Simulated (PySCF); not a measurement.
CH8OSSi, SMILES `CS.[SiH3]O`.

Computed with PySCF, r2SCAN/def2-SVP, geometry: GFN2-xTB. GFN2-xTB bond lengths at metals and heavier atoms can be off by up to 0.1 Å and shapes distorted, which carries into these values.

Coordinates in Å:

```
C1      -1.7076    1.1218    0.1741
S2      -2.2168   -0.6162   -0.0176
H3      -0.6270    1.1858    0.1093
H4      -2.0477    1.4362    1.1554
H5      -2.1814    1.7258   -0.5941
H6      -1.5634   -0.8263   -1.1573
Si7      2.1366   -0.5221    0.1034
O8       1.6642    0.9913   -0.2839
H9       2.0446   -0.7106    1.5506
H10      1.1730   -1.3185   -0.6392
H11      3.5142   -0.7399   -0.3372
H12      2.1755    1.7538   -0.0277
```

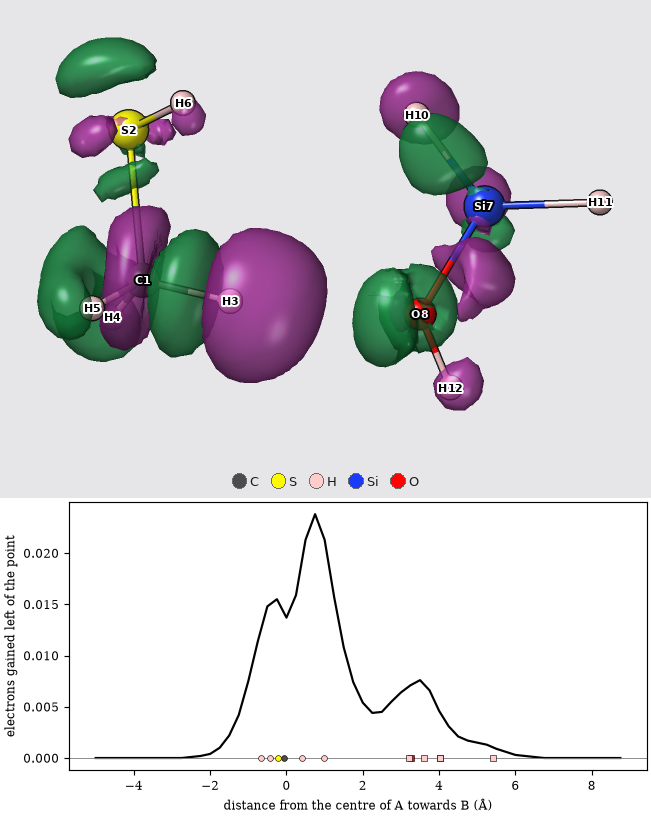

Density of the complex less the densities of the two fragments at the same geometry, ±0.002 e/Å³ (green: gain, purple: loss). Fragment A: H4CS (atoms 1–6); fragment B: SiH4O. Below: the charge-displacement curve along the line of centres (A on the left).

Question: How is the density rearranged on binding?

Answer: Hirshfeld charges show 0.006 e passing from B to A. By Hirshfeld charges, electrons gather most on S2 (−0.008 e) and leave H3 most (+0.013 e); 0.05 e is displaced in all, which induces a dipole of 0.30 D.

Question: What is the interaction energy, and which contacts carry it?

Answer: The counterpoise-corrected interaction energy of the frozen fragments is −1.2 kcal/mol without dispersion correction and −1.9 kcal/mol with D3(BJ). The pair geometry is semi-empirical, not a minimum at this level. Contacts: H3···O8, weak C–H hydrogen bond, 2.33 Å, ρ = 0.013 a.u.; S2···H10, 3.52 Å, ρ = 0.003 a.u. The pose is a local one from a semi-empirical search, not shown to be the most stable.

Run time: the PySCF run behind this (12 atoms in its input) took 23 s of wall time on one thread of AMD EPYC 9B45 (Zen 5). The host was shared with other jobs.
